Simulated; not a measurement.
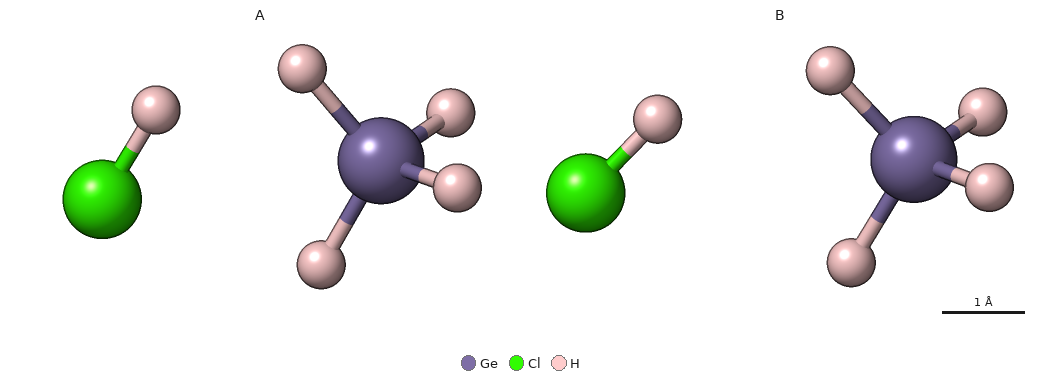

Two geometries of GeH5Cl, drawn at one scale. One is the start of a relaxation, the other its converged end. A ball-and-stick model, seen at a tilt.

These are results of RKS revPBE-D4/def2-SVP, not measurements. Settings: no spin polarisation; force threshold 0.03 eV/Å; at most 50 steps.

Q: Which one is relaxed?

A: Structure B is the relaxed one. The run was meant to prepare an end point of a later path (reaction) calculation, from a guessed geometry; whether the relaxed structure still is that end point isn't judged here. The atom that moves furthest after the best rigid fit is the Cl atom (0.45 Å). Largest moves by element: Cl 0.45 Å, H 0.25 Å, Ge 0.16 Å. Near-neighbour distances that change, for instance: Cl–Ge 3.437 → 4.026 Å, Cl–H 1.336 → 1.298 Å, Ge–H 1.538 → 1.546 Å. Bond angles that change, for instance: H–Ge–H 113.3° → 109.4°. After 4 accepted moves (5 points after the start) the energy has fallen by 0.136 eV. Largest force component: 0.9 eV/Å at the start, 0.011 eV/Å at the end. The line search rejected the trial step at point 3 of the run, counted from 0. The run took 14 s on 1 thread of Intel(R) Xeon(R) Platinum 8259CL CPU @ 2.50GHz (Skylake/Cascade Lake), with other jobs on the host, peak memory 0.14 GiB.
